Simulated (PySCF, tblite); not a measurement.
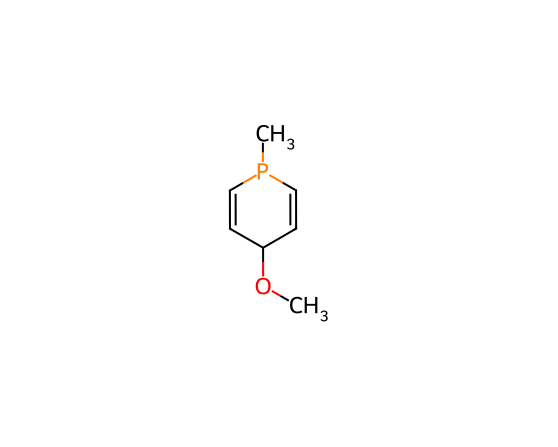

A structural formula.

Transcribe the drawing into SMILES.

COC1C=CP(C)C=C1

Give the formula, hydrogens included.

C7H11OP.

An optimisation with GFN2-xTB gave a structure of which point group?

C1. Other conformers may differ.

The parts below concern this one geometry. Atoms keep their numbers from picture to picture. The geometry was computed by an optimisation with GFN2-xTB. A GFN2-xTB frequency run at this geometry shows a minimum.

### Geometry

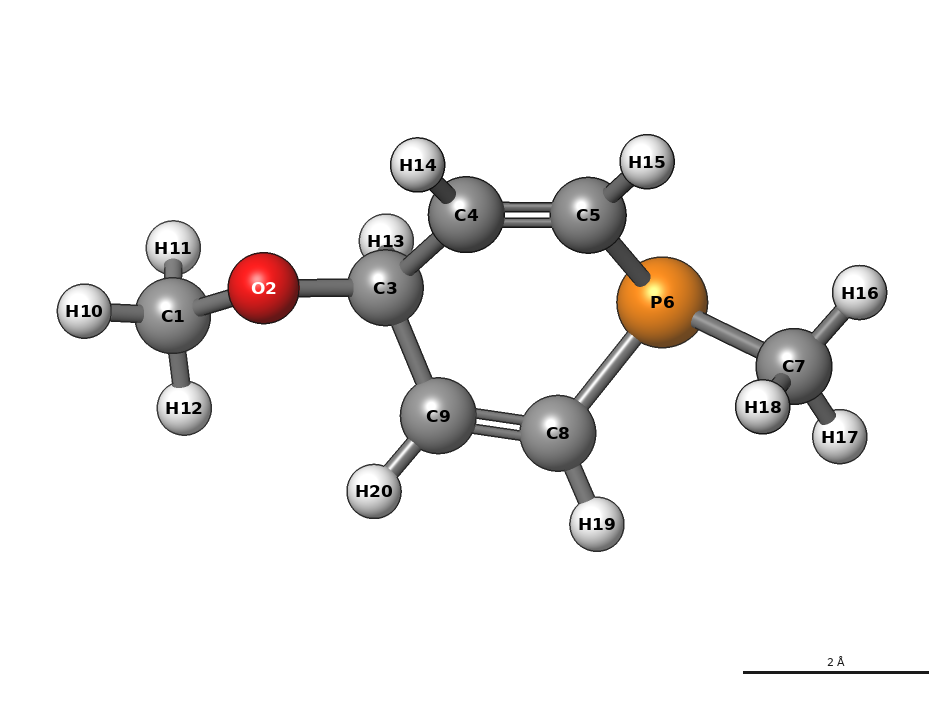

Atoms carry their numbers in the input. A GFN2-xTB frequency run at this geometry shows a minimum.

Give these bond angles: O2–C1–H10, C3–C4–H14, C3–C9–C8, C3–C9–H20, C5–C4–H14, C5–P6–C8, P6–C5–H15, P6–C7–H16, P6–C7–H17, P6–C8–C9, C9–C3–H13, C9–C8–H19.

| angle | degrees |
| --- | --- |
| O2–C1–H10 | 106.4 |
| C3–C4–H14 | 115.0 |
| C3–C9–C8 | 121.4 |
| C3–C9–H20 | 116.1 |
| C5–C4–H14 | 123.5 |
| C5–P6–C8 | 94.6 |
| P6–C5–H15 | 117.3 |
| P6–C7–H16 | 108.8 |
| P6–C7–H17 | 108.9 |
| P6–C8–C9 | 120.5 |
| C9–C3–H13 | 108.1 |
| C9–C8–H19 | 122.2 |

### NMR shielding

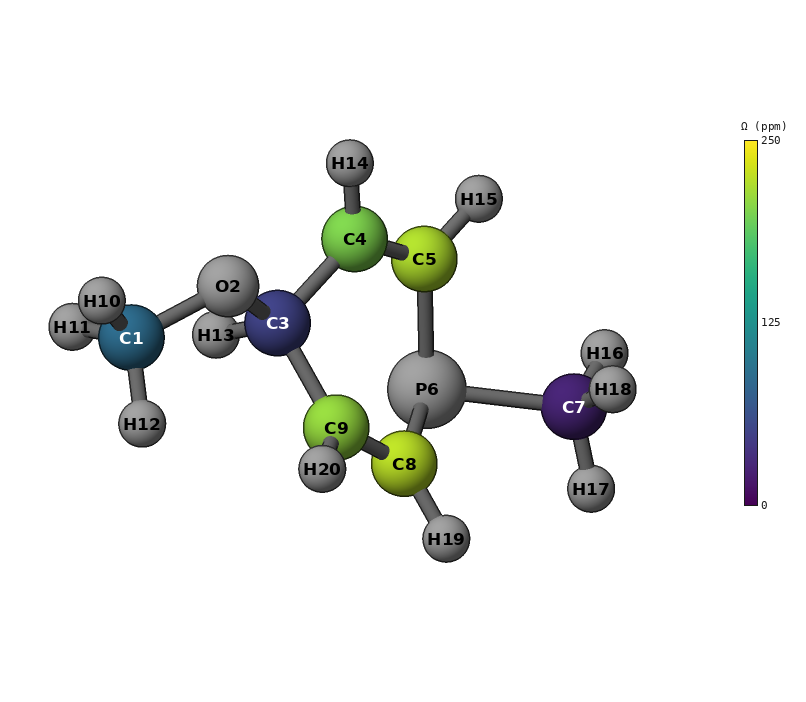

The C atoms are coloured by the span of their shielding tensor. A GFN2-xTB frequency run at this geometry shows a minimum. Method: GIAO PBE0/pcSseg-1 NMR shielding, non-relativistic, gas phase (PySCF 2.14.0). Principal shieldings σ11 ≤ σ22 ≤ σ33, span Ω = σ33 − σ11, skew κ = 3(σiso − σ22)/Ω.

Give the shielding tensors of the C atoms.

| atom | σ11 | σ22 | σ33 | σiso | Ω | κ |
| --- | --- | --- | --- | --- | --- | --- |
| C1 | 93.7 | 105.1 | 182.5 | 127.1 | 88.8 | 0.74 |
| C3 | 82.7 | 95.3 | 132.6 | 103.5 | 49.8 | 0.50 |
| C4 | −59.1 | 46.7 | 142.3 | 43.3 | 201.4 | −0.05 |
| C5 | −60.4 | 49.7 | 159.5 | 49.6 | 219.9 | 0.00 |
| C7 | 161.2 | 173.8 | 187.1 | 174.0 | 25.9 | 0.03 |
| C8 | −64.9 | 48.4 | 159.0 | 47.5 | 223.9 | −0.01 |
| C9 | −59.5 | 45.9 | 151.4 | 45.9 | 210.9 | 0.00 |

Shieldings and span in ppm.

### Quadrupole coupling

A GFN2-xTB frequency run at this geometry shows a minimum. Electric field gradients from the ground-state density, PBE0/pcSseg-1 (PySCF 2.14.0), non-relativistic apart from any core potentials.

Give the largest field-gradient component, the quadrupole coupling constant and the asymmetry for 17O at O2 (Q = −25.6 mb), 2H at H10 (Q = 2.86 mb), 2H at H11 (Q = 2.86 mb), 2H at H12 (Q = 2.86 mb), 2H at H13 (Q = 2.86 mb).

```json
{"atom": "O2", "V_zz (a.u.)": "−2.040", "e²qQ/h (MHz)": "12.27", "η": "0.99"}
{"atom": "H10", "V_zz (a.u.)": "0.306", "e²qQ/h (MHz)": "0.206", "η": "0.06"}
{"atom": "H11", "V_zz (a.u.)": "0.288", "e²qQ/h (MHz)": "0.193", "η": "0.08"}
{"atom": "H12", "V_zz (a.u.)": "0.290", "e²qQ/h (MHz)": "0.195", "η": "0.08"}
{"atom": "H13", "V_zz (a.u.)": "0.267", "e²qQ/h (MHz)": "0.179", "η": "0.10"}
```

### Ring current

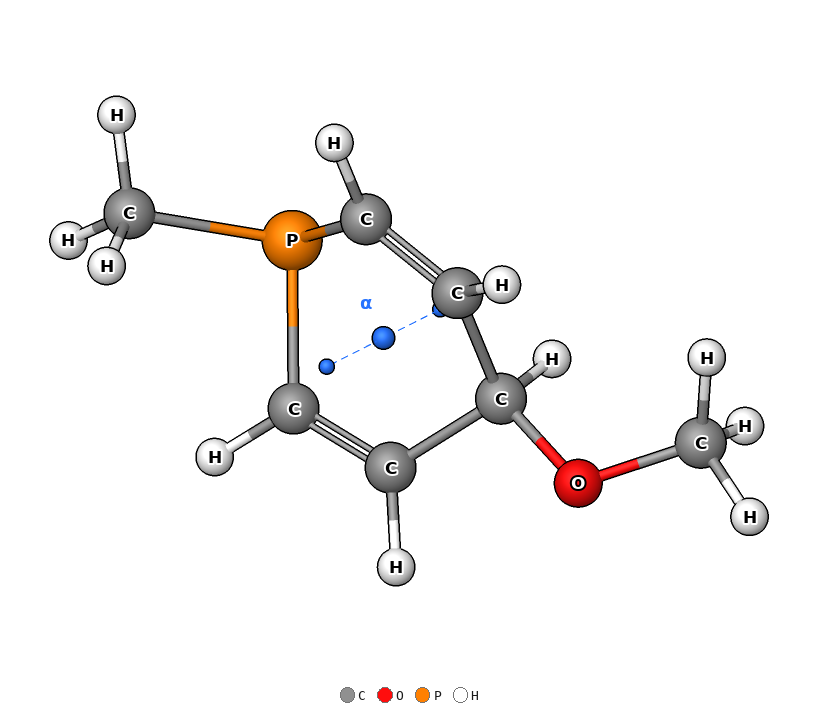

The small points mark where nucleus-independent chemical shifts (NICS) were computed: at the centre of each lettered ring and 1 Å above and below it. A GFN2-xTB frequency run at this geometry shows a minimum. Level of theory: GIAO PBE0/pcSseg-1 NMR shielding, non-relativistic, gas phase (PySCF 2.14.0).

Give NICS(0), NICS(1) and the out-of-plane component NICS(1)zz for each ring (means of the two sides).

| ring | members | NICS(0) | NICS(1) | NICS(1)zz |
| --- | --- | --- | --- | --- |
| α | C5P | −4.7 | −5.5 | −5.9 |

Values in ppm.

What do the values say about the ring currents?

Ring α: weak, as in a non-aromatic ring. NICS is one index among several.

### Charges

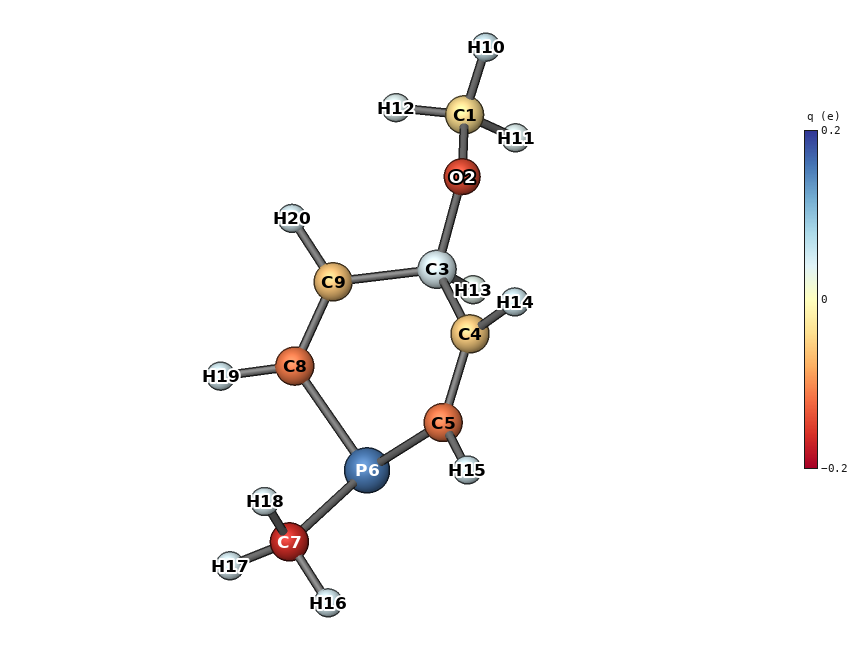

Atoms are coloured by their Hirshfeld charges. A GFN2-xTB frequency run at this geometry shows a minimum. Level of theory: PBE0/pcSseg-1, gas phase (PySCF 2.14.0).

List the Hirshfeld charges.

```csv
atom,value (e)
C1,−0.04
O2,−0.14
C3,0.04
C4,−0.05
C5,−0.11
P6,0.15
C7,−0.16
C8,−0.11
C9,−0.06
H10,0.05
H11,0.04
H12,0.04
H13,0.03
H14,0.05
H15,0.05
H16,0.05
H17,0.05
H18,0.04
H19,0.05
H20,0.05
```

The geometry is semi-empirical. Around P such bond lengths and angles can be off by a tenth of an ångström or more and by several degrees, and values that hang on the shape move with them.

Wall-clock with 20 atoms in the input: PBE0/pcSseg-1 NMR shielding in PySCF, 40 s, on one thread of Arm Neoverse V1. The hosts were shared with other jobs.
